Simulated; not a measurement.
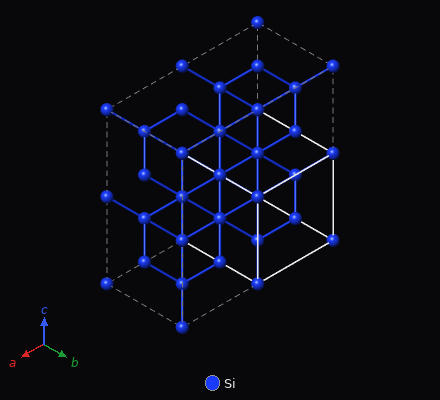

Si (Fd-3m, No. 227): the input geometry of an electronic-structure calculation (not necessarily at equilibrium).

```yaml
crystal:
  lattice:
    - [5.44546, 0.00000, 0.00000]
    - [0.00000, 5.44546, 0.00000]
    - [0.00000, 0.00000, 5.44546]
  atoms:
    - { symbol: Si, position: [0.50000, 0.00000, 0.50000] }
    - { symbol: Si, position: [0.25000, 0.25000, 0.25000] }
    - { symbol: Si, position: [0.50000, 0.50000, 0.00000] }
    - { symbol: Si, position: [0.25000, 0.75000, 0.75000] }
    - { symbol: Si, position: [0.00000, 0.00000, 0.00000] }
    - { symbol: Si, position: [0.75000, 0.25000, 0.75000] }
    - { symbol: Si, position: [0.00000, 0.50000, 0.50000] }
    - { symbol: Si, position: [0.75000, 0.75000, 0.25000] }
```

### What will a dark-field STEM-like image along [111] show? Simulated incoherent Z contrast: every atom adds Z^1.6 spread by a probe of 1.12 Å full width; channelling and multiple scattering are left out. The display is stretched by a gamma of 0.8; percentages refer to the linear signal. Shot noise was added.

The columns repeat on a hexagonal net with a repeat of 2.22 Å (plane group p6mm). All columns are alike (Si). The shortest distance between visible columns is 2.22 Å in projection. Along the beam the structure repeats every 9.43 Å (by the cell; the image doesn't show it).

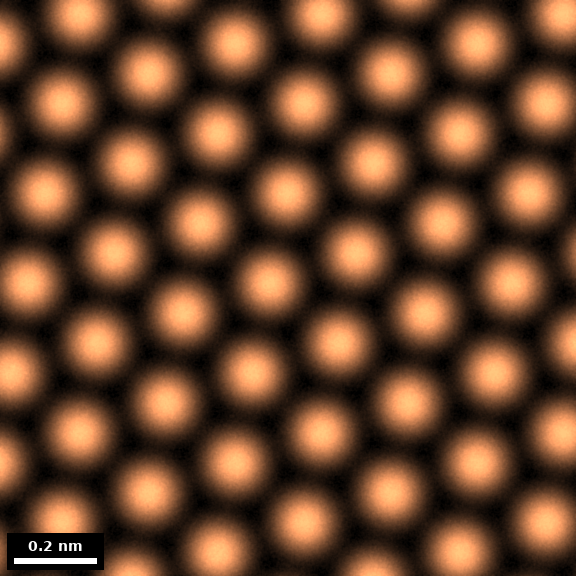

The simulated image.

Time and hardware: a run of the calculation behind this (2 atoms in its input) needed 0.56 s of wall time on 4 threads (processor not recorded). The program was a development build.
